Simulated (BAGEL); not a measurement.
# HF/3-21G (density fitting with qzvpp-jkfit) run of CH4 (methane)

Aim: the energy change on altering one bond length of CH4 (methane) at HF/3-21G (density fitting with qzvpp-jkfit), from 2 runs. 

The calculation is run with BAGEL 1.2.2.

15 further runs of the same task are left out: 3 that didn't finish, 12 set aside as unsound or not needed.

### 1 The system as given

The species is CH4 (5 atoms), meant as a singlet with charge 0. SMILES: `C`. Geometry: relaxed at PBE0-D4/def2-TZVP.

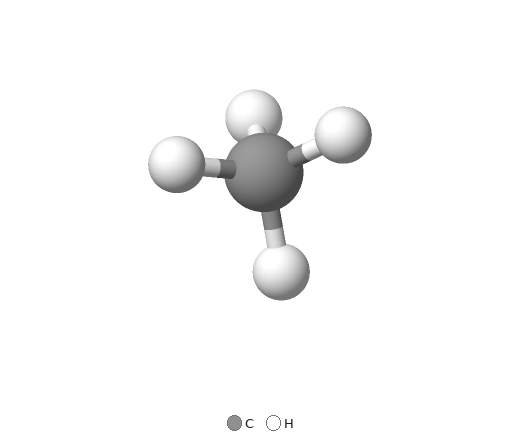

The structure, seen from a chosen angle (carbon grey, hydrogen white).

### 2 A single-point energy at HF/3-21G (density fitting with qzvpp-jkfit)

Contents of input.json:

```json
{ "bagel" : [

{
  "title" : "molecule",
  "basis" : "3-21g",
  "df_basis" : "qzvpp-jkfit",
  "angstrom" : true,
  "geometry" : [
    { "atom" : "C", "xyz" : [       0.000000,       0.000000,       0.000000 ] },
    { "atom" : "H", "xyz" : [       0.159000,      -0.243200,       1.050200 ] },
    { "atom" : "H", "xyz" : [      -1.006700,       0.395200,      -0.132900 ] },
    { "atom" : "H", "xyz" : [       0.119700,      -0.899500,      -0.603300 ] },
    { "atom" : "H", "xyz" : [       0.728100,       0.747400,      -0.313900 ] }
  ]
},

{
  "title" : "hf"
},

{
  "title" : "print",
  "file" : "orbitals.molden",
  "orbitals" : true
}

]}
```

Command:

```console
$ BAGEL_NUM_THREADS=1 BAGEL input.json > input.out
```

Standard output:

```text
* using 1 threads per process

  ===============================================================
  ===============================================================

  *** Geometry ***

  { "atom" : "C", "xyz" : [      0.000000,      0.000000,      0.000000 ] },
  { "atom" : "H", "xyz" : [      0.300466,     -0.459581,      1.984590 ] },
  { "atom" : "H", "xyz" : [     -1.902387,      0.746820,     -0.251145 ] },
  { "atom" : "H", "xyz" : [      0.226200,     -1.699809,     -1.140072 ] },
  { "atom" : "H", "xyz" : [      1.375910,      1.412381,     -0.593185 ] },

  Number of auxiliary basis functions:      147

  Since a DF basis is specified, we compute 2- and 3-index integrals:
    o Being stored without compression. Storage requirement is 0.000 GB

  Number of basis functions:       17
  Number of electrons      :       10

    * METHOD: MOLECULE                             0.02

  *** RHF ***

  === Nuclear Repulsion ===
    13.4397642716

      * DIIS with orbital gradients will be used.

  === RHF iteration (3-21g) ===
      0        -39.94799301          0.03790633           0.00
      1        -39.97387539          0.01011225           0.00
      2        -39.97660868          0.00250232           0.00
      3        -39.97675930          0.00007123           0.00
      4        -39.97676007          0.00000694           0.00
      5        -39.97676008          0.00000119           0.00
      6        -39.97676008          0.00000004           0.00
      7        -39.97676008          0.00000001           0.00
    * SCF iteration converged.

    * Permanent dipole moment:
           (   -0.000015,    -0.000009,    -0.000016) a.u.

    * METHOD: HF                                   0.02

    * METHOD: PRINT                                0.00

  ===============================================================
```

Run time: 0.16 s. Hardware: 1 thread of Arm Neoverse V2, shared host.

### 3 The distorted shape, same level

Contents of input.json:

```json
{ "bagel": [

{
  "title": "molecule",
  "basis": "3-21g",
  "df_basis": "qzvpp-jkfit",
  "angstrom": true,
  "geometry": [
    { "atom": "C", "xyz": [   -0.059848,    0.449735,    0.301640 ] },
    { "atom": "H", "xyz": [    0.099152,    0.206535,    1.351840 ] },
    { "atom": "H", "xyz": [   -1.066548,    0.844935,    0.168740 ] },
    { "atom": "H", "xyz": [    0.119700,   -0.899500,   -0.603300 ] },
    { "atom": "H", "xyz": [    0.668252,    1.197135,   -0.012260 ] }
  ]
},
{
  "title": "hf"
},
{
  "title": "print",
  "file": "orbitals.molden",
  "orbitals": true
}

]}
```

Command:

```console
$ BAGEL_NUM_THREADS=1 BAGEL input.json > input.out
```

Standard output:

```text
* using 1 threads per process

  ===============================================================
  ===============================================================

  *** Geometry ***

  { "atom" : "C", "xyz" : [     -0.113096,      0.849876,      0.570017 ] },
  { "atom" : "H", "xyz" : [      0.187370,      0.390295,      2.554607 ] },
  { "atom" : "H", "xyz" : [     -2.015484,      1.596696,      0.318872 ] },
  { "atom" : "H", "xyz" : [      0.226200,     -1.699809,     -1.140072 ] },
  { "atom" : "H", "xyz" : [      1.262813,      2.262257,     -0.023168 ] },

  Number of auxiliary basis functions:      147

  Since a DF basis is specified, we compute 2- and 3-index integrals:
    o Being stored without compression. Storage requirement is 0.000 GB

  Number of basis functions:       17
  Number of electrons      :       10

    * METHOD: MOLECULE                             0.02

  *** RHF ***

  === Nuclear Repulsion ===
    12.2830665637

      * DIIS with orbital gradients will be used.

  === RHF iteration (3-21g) ===
      0        -39.86273321          0.03538407           0.00
      1        -39.88784087          0.01201413           0.00
      2        -39.89151957          0.00309860           0.00
      3        -39.89181031          0.00029747           0.00
      4        -39.89181582          0.00001824           0.00
      5        -39.89181585          0.00000264           0.00
      6        -39.89181585          0.00000021           0.00
      7        -39.89181585          0.00000004           0.00
      8        -39.89181585          0.00000001           0.00
      9        -39.89181585          0.00000000           0.00
    * SCF iteration converged.

    * Permanent dipole moment:
           (    0.028506,    -0.214358,    -0.143784) a.u.

    * METHOD: HF                                   0.02

    * METHOD: PRINT                                0.00

  ===============================================================
```

Run time: 0.16 s. Hardware: 1 thread of Arm Neoverse V2, shared host.

### 4 Results

At HF/3-21G (density fitting with qzvpp-jkfit):

```
                                                         quantity         value
                                        first shape: total energy  -39.97676 Eh
                                       first shape: dipole moment        0.00 D
                                         first shape: HOMO energy     -14.78 eV
                                         first shape: LUMO energy       8.03 eV
                                       first shape: HOMO–LUMO gap      22.80 eV
                                    distorted shape: total energy  -39.89182 Eh
                                   distorted shape: dipole moment        0.66 D
                                     distorted shape: HOMO energy     -11.67 eV
                                     distorted shape: LUMO energy       4.74 eV
                                   distorted shape: HOMO–LUMO gap      16.41 eV
energy change with the C1–H4 bond stretched from 1.090 to 1.634 Å      2.311 eV
```

What this shows: With the C1–H4 bond stretched from 1.090 to 1.634 Å the energy rises by 2.31 eV (53 kcal/mol). The first shape isn't relaxed at this level, so the change isn't measured from a minimum.
